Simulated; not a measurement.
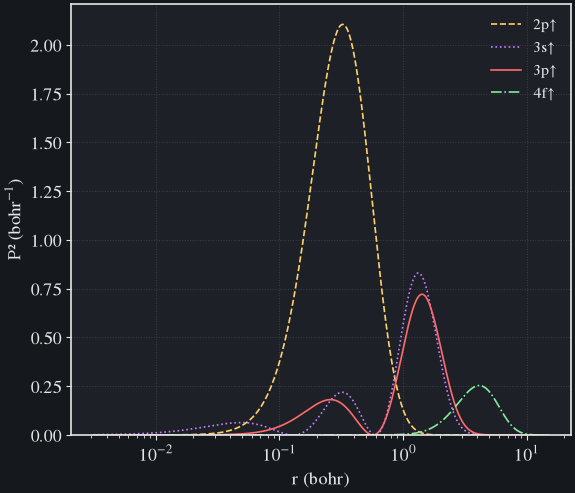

S³⁺ (Z = 16, 13 electrons); electrons: [Ne] 3s2 3p0.75 4f0.25 (3p: 0.75 up, 0 down, 4f: 0.25 up, 0 down). Theory: scalar-relativistic Kohn-Sham, LDA (Slater exchange, Perdew-Wang correlation), spin-polarised, spherical densities, point nucleus (computed with the in-house radial solver).

The plot shows the radial probability densities P² of 4f up, 3s up, 3p up and 2p up.

> Describe it and give its main numbers.

2p up: outer maximum at 0.325 bohr, ⟨r⟩ = 0.441 bohr, 0 nodes, eigenvalue −201.1 eV; 3s up: outer maximum at 1.33 bohr, ⟨r⟩ = 1.51 bohr, 2 nodes, eigenvalue −54.6 eV; 3p up: outer maximum at 1.42 bohr, ⟨r⟩ = 1.64 bohr, 1 node, eigenvalue −42.6 eV; 4f up: outer maximum at 4.13 bohr, ⟨r⟩ = 4.64 bohr, 0 nodes, eigenvalue −10.4 eV.

The run behind this needed 0.22 s (wall time) on one thread (processor not recorded).
